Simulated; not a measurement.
Run report: As, single-point calculation

The run: single-point calculation of As (Fm-3m, 1 atom in the cell). Method and program: DFT, PBE, PAW with the program's default frozen-core files, scalar-relativistic, no spin polarisation.

Its volume is 1.02 times that of the source entry. It belongs to a series of runs on one base structure; here: volume scaled by 1.02, to set the pressure. Figures and captions count atoms from 1; the log counts them from 0 in places.

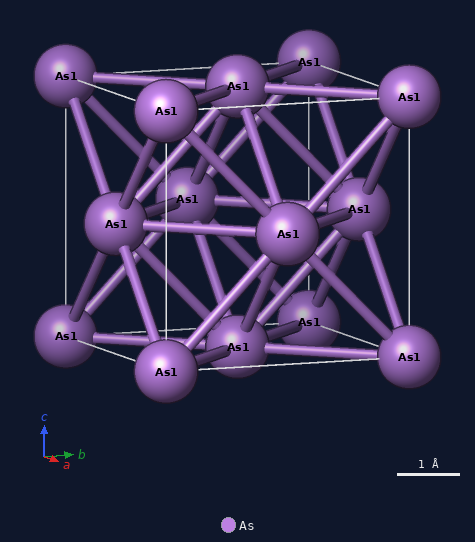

Fig. 1: The structure (ball-and-stick view of the cell 4 times as large as that of the calculation, set on its symmetry axes, seen slightly off an axis; atoms are numbered from 1 in the order of the input).

## Input
```yaml
crystal:
  lattice:
    - [0.0, 2.1448745085, 2.1448745085]
    - [2.1448745085, 0.0, 2.1448745085]
    - [2.1448745085, 2.1448745085, 0.0]
  atoms:
    - { symbol: As, position: [0.0, 0.0, 0.0] }
kpoints:
  mp_grid: { grid: [16, 16, 16] }
scf:
  occupations: { method: fermi_dirac, width: 0.1 }
hamiltonian:
  xc: pbe
  pseudopotentials: { kind: paw }
output:
  forces: true
  stress: true
  eigenvalues: true
  write_density: true
  write_potential: true
  elf: true
  volumetric_format: npy
```

Machine: 1 thread of Arm Neoverse V1, 24 GiB of memory available, shared host.

Launched with:
```bash
dft run input.yaml --threads 1 --pin off --max-ram 3584MiB --backend cpu --events-out ev --progress --plain --runs-dir out
```

## The program's output
```
Engine: dft, aarch64-unknown-linux-gnu
Pseudopotentials: kind: paw
Pseudopotential: As, paw, valence charge 15, recommended cutoff 420 eV (normal), As.paw
Functional definition: PBE
  parameter kappa = 0.804
  parameter beta = 0.06672455060314922
  exchange = pbe_x(kappa = kappa, mu = beta*pi^2/3)
  correlation = pbe_c(beta = beta)
Crystal: 1 atoms, lattice volume = 19.735 Å³
Basis set: ecut = 420 eV, 387 PW (Γ), exchange–correlation on 48×48×48 points (8 copies of the dense FFT grid, shifted against one another)
Bands: 12, of which v1, the nominal top of the filled ones, is band 8 counted from 1 (7 counted from 0)
Symmetry: 48 space group operations
Space group: Fm-3m (ITA 225), of the structure as read, at distance tolerance 2.7e-5 Å
k-points: 145 of 4096
Non-local potential: As, projectors of the file, l = 0: 2, l = 1: 2, l = 2: 3, l = 3: 1
PAW form: soft (Blöchl's): semilocal exchange-correlation on the pseudo side does not see the compensation charge
PAW one-centre angular grid: As, 590 points (default); XC on 64 Gauss nodes
Initial density: superposition of atomic densities (neutral atoms: chi_scale 0, normalization atom), corrected by the library's trained network
Initial wavefunctions: pseudopotential atomic-orbital guess
Functional: x = pbe(κ = 0.804, μ = 0.2195149727645171), c = pbe(β = 0.06672455060314922)
SCF iter   1: F=—  HF=-4855.594347 eV  |F-HF|=—  |Δ(HF+E_count)|=         —  Δρ=1.19e-3  dr2=1.08e-4  ethr=1.77e-3  ⟨swp⟩=5.0  Hψ=10308  notcnv=0
preconditioner: auto → none  [metal: Δε(μ)=0.071 eV  Ē_g=14.708 eV  σ=0.100 eV  W_gap=0.18  n_scr=8 (ndim 8)  ℏωp=18.7 eV  f_vac=0.000  D(μ)=0.70/eV (n_scr^D=0)  sad-step TF]
SCF iter   2: F=—  HF=-4855.594397 eV  |F-HF|=—  |Δ(HF+E_count)|=   4.97e-5  Δρ=6.24e-4  dr2=2.43e-5  ethr=7.21e-7  ⟨swp⟩=2.7  Hψ=4037  notcnv=0
SCF iter   3: F=—  HF=-4855.594461 eV  |F-HF|=—  |Δ(HF+E_count)|=   6.47e-5  Δρ=2.89e-4  dr2=5.43e-6  ethr=1.62e-7  ⟨swp⟩=3.0  Hψ=2787  notcnv=0
SCF iter   4: F=—  HF=-4855.594479 eV  |F-HF|=—  |Δ(HF+E_count)|=   1.74e-5  Δρ=3.30e-5  dr2=1.74e-7  ethr=3.62e-8  ⟨swp⟩=2.0  Hψ=2054  notcnv=0
iter 5 did not close the SCF: its close was put off for the readings that it lacked (scf_convergence_deferred on its scf_iter line)
SCF iter   5: F=-4855.594478 eV  HF=-4855.594479 eV  |F-HF|=3.08e-8  |Δ(HF+E_count)|=   4.61e-8  Δρ=1.57e-5  dr2=4.18e-8  ethr=1.16e-9  ⟨swp⟩=2.5  Hψ=2797  notcnv=0
SCF iter   6: F=-4855.594478 eV  HF=-4855.594478 eV  |F-HF|=6.29e-10  |Δ(HF+E_count)|=   1.54e-8  Δρ=2.19e-6  dr2=7.84e-10  ethr=2.79e-10  ⟨swp⟩=4.6  Hψ=8772  notcnv=0
SCF 1 converged in 6 iterations: F = -4855.594478 eV  dr2 = 7.84e-10
  greatest PAW one-centre occupation: 0.999 electrons in one spin orbital (limit 2), on the As atom at site 0 (counted from 0), in its partial waves of l = 2
```

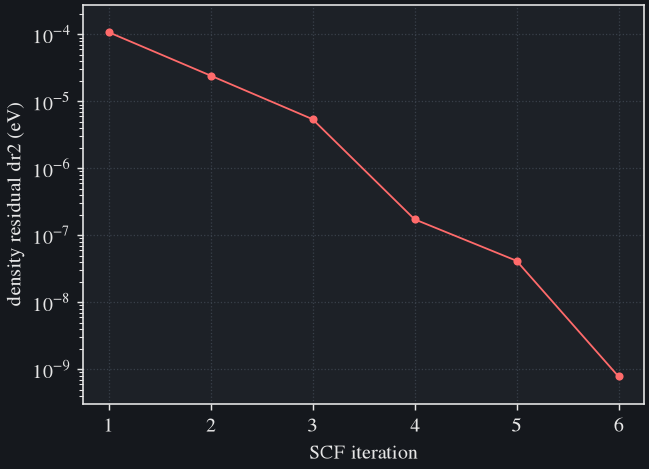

Fig. 2: Convergence of the self-consistent field: density residual dr2 against the SCF iteration. The residual falls at every step.

```
SCF converged after 6 iterations
Free energy (F): -4855.594478 eV
Harris-Foulkes:  -4855.594478 eV  (|F-HF|=6.29e-10)
Internal energy: -4855.572154 eV  (E = F + TS)
E sigma→0 (E₀):  -4855.583316 eV
Entropy (-TS):   -0.022325 eV (-22.325 meV/atom)
Fermi energy:    11.929820 eV
--- Per-component energies (eV) ---
  E_band       = -213.952325
  E_kinetic    = 101.385228
  E_local      = -1483.656629  (includes V_loc(G=0)·N_el)
  E_nonlocal   = -671.139377
  E_hartree    = 842.152994
  E_xc         = -78.991404
  E_vxc        = -78.870390  (∫ρ·V_xc dr)
  E_paw        = -1833.917786  (= ΣΔE_a)
  E_vpaw       = 234.021801  (= ΣTr[D̂ρ^β])
  E_aug_tail   = 0.000008  (compensation charges beyond the density's cutoff)
  E_ewald      = -1731.405187
  E_smearing   = -0.022325  (= −TS)
  E_closure    = 0.000000  (closes the sum)
  Σ components = -4855.594478   (vs F -4855.594478, Δ=0.00e0)
--- Forces (eV/Å), atoms counted from 1 ---
  atom   1  As     0.00000000     0.00000000     0.00000000
  max |Σ_I F_I| component: 3.29e-32 eV/Å
--- Stress (GPa, compression-positive) ---
       -1.495696       0.000000      -0.000000
       -0.000000      -1.495696      -0.000000
        0.000000      -0.000000      -1.495696
  P = ⅓ Tr σ = -1.4957 GPa (-14.957 kbar)
--- Band table (eV; the first three rows and the last of 145) ---
  k-point 0: bands = ["-24.3243", "-24.3243", "-24.3243", "-24.3092", "-24.3092", "-2.9062", "17.4120", "17.4120", "17.4120", "24.3487", "24.3487", "24.3487"]
  k-point 1: bands = ["-24.3241", "-24.3236", "-24.3236", "-24.3091", "-24.3091", "-2.8174", "16.6772", "17.3145", "17.3145", "23.8582", "24.5437", "24.5437"]
  k-point 2: bands = ["-24.3236", "-24.3219", "-24.3219", "-24.3088", "-24.3088", "-2.5521", "14.9840", "17.0627", "17.0627", "23.1340", "25.0050", "25.0050"]
  k-point 144: bands = ["-24.3187", "-24.3141", "-24.3141", "-24.3017", "-24.2875", "3.3048", "8.4493", "8.4493", "10.3054", "22.6341", "25.4063", "25.4063"]
```

## File rho_z.tsv
```
# z_ang	rho[e/angstrom^3]
# format = dft-planar-average/11
# lattice	0.000000000	2.144874509	2.144874509
# lattice	2.144874509	0.000000000	2.144874509
# lattice	2.144874509	2.144874509	0.000000000
# sites	1
# site	33	0.000000000	0.000000000	0.000000000
0.000000	2.181801e0
0.126388	2.045264e0
0.252776	1.693207e0
0.379164	1.258472e0
0.505552	8.670560e-1
0.631940	5.821731e-1
0.758328	4.037771e-1
0.884716	3.009557e-1
1.011104	2.417384e-1
1.137491	2.053351e-1
1.263879	1.819032e-1
1.390267	1.682419e-1
1.516655	1.637174e-1
1.643043	1.682419e-1
1.769431	1.819032e-1
1.895819	2.053351e-1
2.022207	2.417384e-1
2.148595	3.009557e-1
2.274983	4.037771e-1
2.401371	5.821731e-1
2.527759	8.670560e-1
2.654147	1.258472e0
2.780535	1.693207e0
2.906923	2.045264e0
```

## File v_z.tsv
```
# z_ang	v_es[eV]	v_tot[eV]
# format = dft-planar-average/11
# xc	pbe
# density_cutoff_ev	1680
# datasets	As=:simpson_from_first_knot:soft
# lattice	0.000000000	2.144874509	2.144874509
# lattice	2.144874509	0.000000000	2.144874509
# lattice	2.144874509	2.144874509	0.000000000
# sites	1
# site	33	0.000000000	0.000000000	0.000000000
0.000000	7.813987e0	-4.772527e0
0.126388	7.696178e0	-4.831517e0
0.252776	7.389316e0	-4.958453e0
0.379164	7.023567e0	-5.022321e0
0.505552	6.785245e0	-4.847910e0
0.631940	6.873438e0	-4.268518e0
0.758328	7.435217e0	-3.197218e0
0.884716	8.484602e0	-1.671362e0
1.011104	9.842904e0	1.186449e-1
1.137491	1.117591e1	1.830346e0
1.263879	1.216291e1	3.111622e0
1.390267	1.269112e1	3.822150e0
1.516655	1.284504e1	4.037289e0
1.643043	1.269112e1	3.822150e0
1.769431	1.216291e1	3.111622e0
1.895819	1.117591e1	1.830346e0
2.022207	9.842904e0	1.186449e-1
2.148595	8.484602e0	-1.671362e0
2.274983	7.435217e0	-3.197218e0
2.401371	6.873438e0	-4.268518e0
2.527759	6.785245e0	-4.847910e0
2.654147	7.023567e0	-5.022321e0
2.780535	7.389316e0	-4.958453e0
2.906923	7.696178e0	-4.831517e0
```

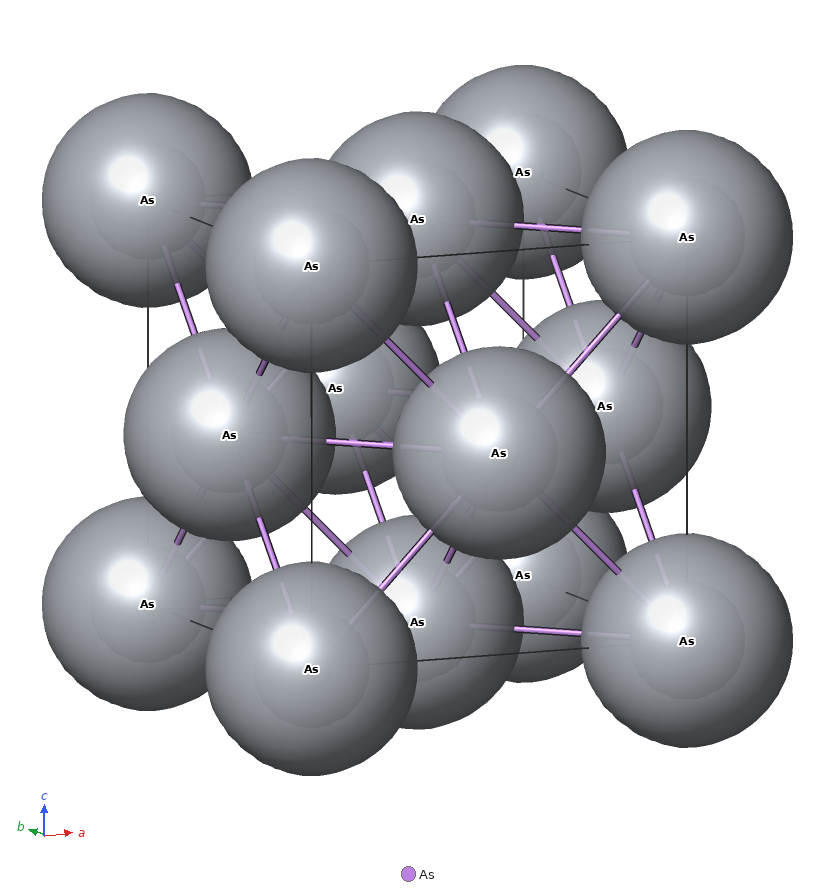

Fig. 3: Isosurface of the ELF at 0.55 (grey), seen slightly off an axis. Core shells and regions of very low density are left out. Sticks mark near contacts. The outline is the cell set on symmetry axes. Core electrons are frozen (PAW), so the fields are smoothed inside the atomic spheres.

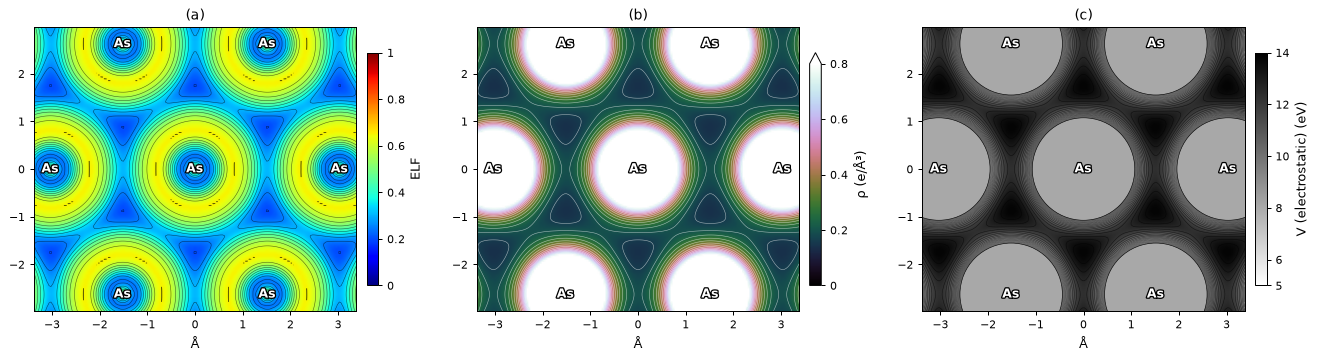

Fig. 4: (a) ELF; (b) valence electron density; (c) electrostatic potential energy of an electron on the (111) plane of the conventional cell. Grey discs, where drawn, cover atomic cores. Atoms in the plane: As. Away from the nuclei the density in this plane falls to 0.14 e/Å³ at its lowest. Outside the cores the potential energy rises away from the atoms and is highest about 1.7 Å from the nearest atoms; outside the discs it spans about 8 eV, and its zero is arbitrary.

## Results in brief

- outcome: converged
- space group (tolerance 0.01 Å): Fm-3m (225)
- electrons treated: 15
- free energy: −4855.5945 eV
- Fermi energy: 11.930 eV
- pressure: −1.50 GPa
- largest force (length of the vector): under 0.001 eV/Å
- wall time: 3.2 s
- peak memory: 0.3 GiB
